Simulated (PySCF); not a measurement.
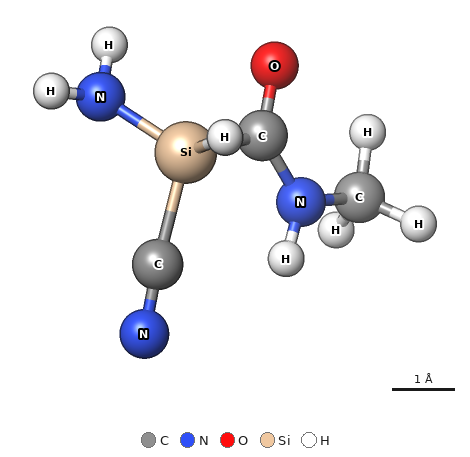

The structure as given in the input (ball-and-stick view, seen at a tilt). Bond lengths as drawn: C–H 1.09 Å, C–N 1.15 to 1.44 Å, C–O 1.22 Å, C–Si 1.87 to 1.92 Å, H–N 1.01 Å, H–Si 1.47 Å and N–Si 1.71 Å.

**Run report: C3H7N3OSi, excited-state calculation**

System: C3H7N3OSi.
Method: TDDFT CAM-B3LYP/def2-SVPD, vertical, gas phase, core orbitals frozen in the response (PySCF 2.14.0).

The geometry comes from this level: GFN2-xTB. It belongs to a series of runs on one base structure; here: CH2 replaced by C=O.

The input:
```
{"job": {"kind": "uv", "xc": "CAM-B3LYP", "basis": "def2-SVPD", "nstates": 8, "ntriplets": 3}, "charge": 0, "multiplicity": 1}
C      2.548744    -0.253930    -0.614140
N      1.110436    -0.368494    -0.539373
C      0.402542    -0.068353     0.567076
O      0.927494     0.298541     1.606520
Si    -1.504207    -0.263265     0.496322
N     -2.106064     1.184455     1.179154
C     -1.970166    -0.290685    -1.315707
N     -2.198813    -0.341620    -2.437813
H      2.903198     0.031022     0.375431
H      2.994674    -1.208108    -0.900855
H      2.839755     0.510323    -1.337559
H      0.620303    -0.622548    -1.382684
H     -1.925272    -1.556052     1.049386
H     -3.091019     1.330496     1.332250
H     -1.556018     1.626206     1.900079
```

The first line tells a small driver script what to run in PySCF; the rest is the geometry in Å.

Run on 1 CPU thread, shared host.

Command:
```bash
OMP_NUM_THREADS=1 python <driver script> task.json out
```

The program's output:
```
coarse grid: 13496 points
cycle   1  E = -646.7538943894  dE =  1.146e+00  |g| = 9.571e-01  |ddm| = 5.557e+00
cycle   2  E = -646.2879753475  dE =  4.659e-01  |g| = 1.830e+00  |ddm| = 2.713e+00
cycle   3  E = -646.9534229678  dE = -6.654e-01  |g| = 1.418e-01  |ddm| = 1.743e+00
cycle   4  E = -646.9562609591  dE = -2.838e-03  |g| = 9.179e-02  |ddm| = 2.794e-01
cycle   5  E = -646.9579576049  dE = -1.697e-03  |g| = 1.603e-02  |ddm| = 1.255e-01
cycle   6  E = -646.9580001559  dE = -4.255e-05  |g| = 1.061e-02  |ddm| = 3.191e-02
cycle   7  E = -646.9580245337  dE = -2.438e-05  |g| = 2.391e-03  |ddm| = 1.209e-02
cycle   8  E = -646.9580264232  dE = -1.889e-06  |g| = 6.592e-04  |ddm| = 5.933e-03
final grid: 127344 points
cycle   9  E = -647.0547147830  dE = -2.732e-05  |g| = 3.885e-03  |ddm| = 5.838e-02
cycle  10  E = -647.0547130125  dE =  1.770e-06  |g| = 5.098e-03  |ddm| = 1.268e-02
cycle  11  E = -647.0547181572  dE = -5.145e-06  |g| = 7.941e-04  |ddm| = 5.386e-03
cycle  12  E = -647.0547182741  dE = -1.169e-07  |g| = 2.537e-04  |ddm| = 9.203e-04
cycle  13  E = -647.0547182870  dE = -1.293e-08  |g| = 8.910e-05  |ddm| = 5.750e-04
cycle  14  E = -647.0547182889  dE = -1.909e-09  |g| = 2.435e-05  |ddm| = 1.329e-04
cycle  15  E = -647.0547182890  dE = -1.141e-10  |g| = 1.628e-05  |ddm| = 5.066e-05
```

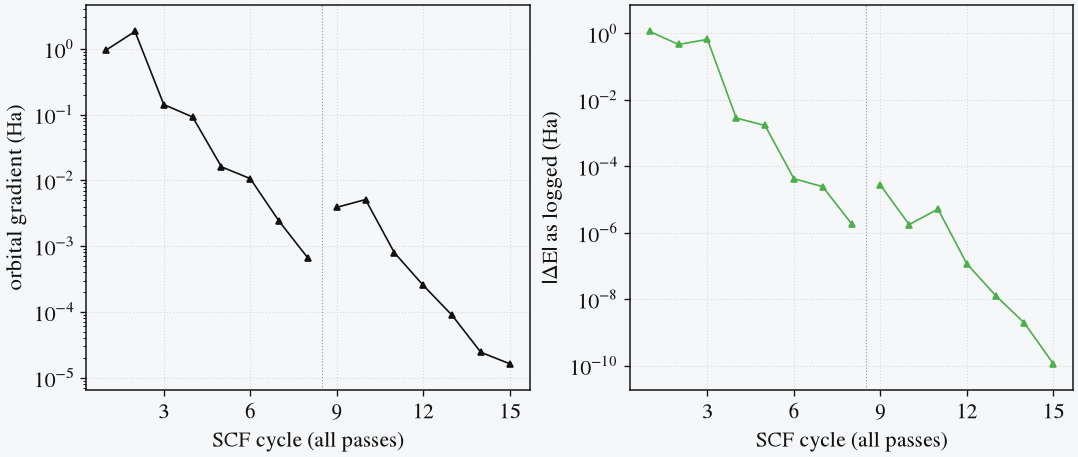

Convergence of the self-consistent field: orbital gradient and size of the energy change against the SCF cycle. The dotted line marks the change from a coarse to the final integration grid. The first 8 cycles use a coarse grid, the final grid takes over at cycle 9, and the field converges after 15 cycles in all.

```
converged SCF energy = -647.0547182890

Static polarisability (au): isotropic 83.316, principal 65.327 91.971 92.650

Singlet excitations
state   eV       nm        f      main configurations
  1   4.9973    248.1   0.00407   H->L 0.35, H->L+1 0.26, H->L+2 0.24
  2   6.1654    201.1   0.05065   H->L 0.43, H-2->L 0.22, H->L+2 0.10
  3   6.4932    190.9   0.06492   H-2->L 0.67
  4   6.5814    188.4   0.02390   H-1->L 0.56, H->L+2 0.18
  5   6.6648    186.0   0.04395   H->L+1 0.43, H-1->L 0.21, H->L+2 0.19
  6   6.9264    179.0   0.03940   H-1->L+1 0.68
  7   7.0872    174.9   0.01437   H-2->L+1 0.51, H-1->L+1 0.09
  8   7.1775    172.7   0.02634   H-1->L+2 0.62

Triplet excitations (Tamm-Dancoff, eV): 4.4212 4.8142 5.6974
```

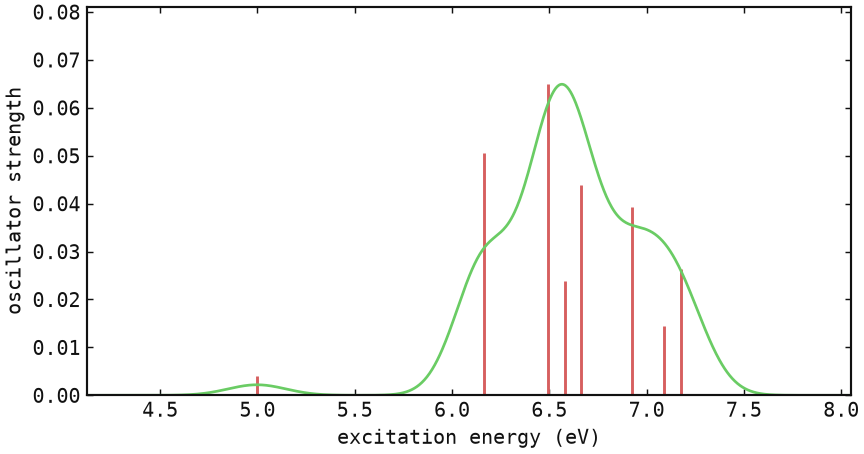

Computed excitations as sticks (degenerate states added up, dark ones marked on the axis), with a Gaussian envelope of 0.35 eV full width at half maximum, scaled to the tallest. Of the 8 states the lowest lies at 5.00 eV (f = 0.004); the strongest line is at 6.49 eV, or 191 nm (f = 0.065).

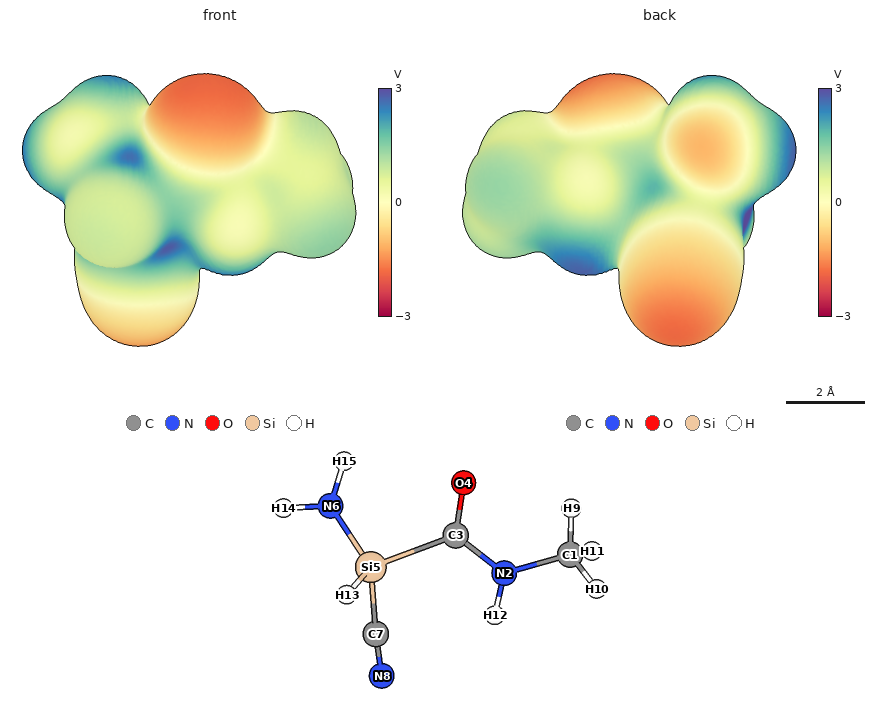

The molecular electrostatic potential painted on the density surface at 0.004 e/bohr³, seen at a tilt and from behind; red is negative and blue positive. The bare structure is drawn below in the same view. Its dipole moment is 1.06 D.

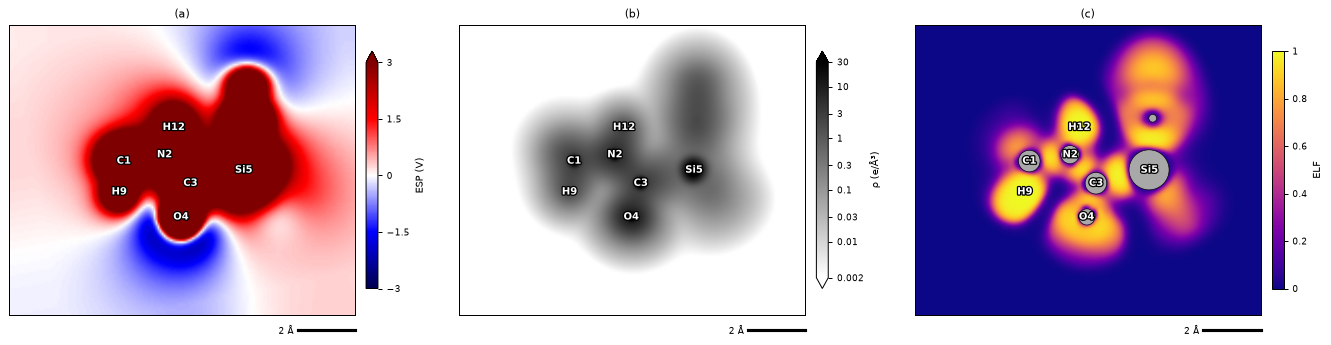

(a) molecular electrostatic potential; (b) electron density; (c) electron localisation function on the plane of atoms C3, N2 and H12. Grey discs, where drawn, cover atomic cores. Atoms in the plane: C, N, O, Si and H. C–O (1.22 Å): ρ at the midpoint is about 3.2 e/Å³; the ELF peaks at about 0.85 between the atoms; a double or triple bond.

Results in brief:

- outcome: converged
- total energy: −647.054718 hartree
- HOMO: −8.85 eV
- LUMO: 0.07 eV
- dipole moment: 1.06 D
- mean polarisability: 83.32 a.u.
- lowest singlet excitation: 5.00 eV
- wall time: 2 min
- peak memory: 1 GiB

Hardware: one thread of Arm Neoverse N1. The machine was shared with other jobs.
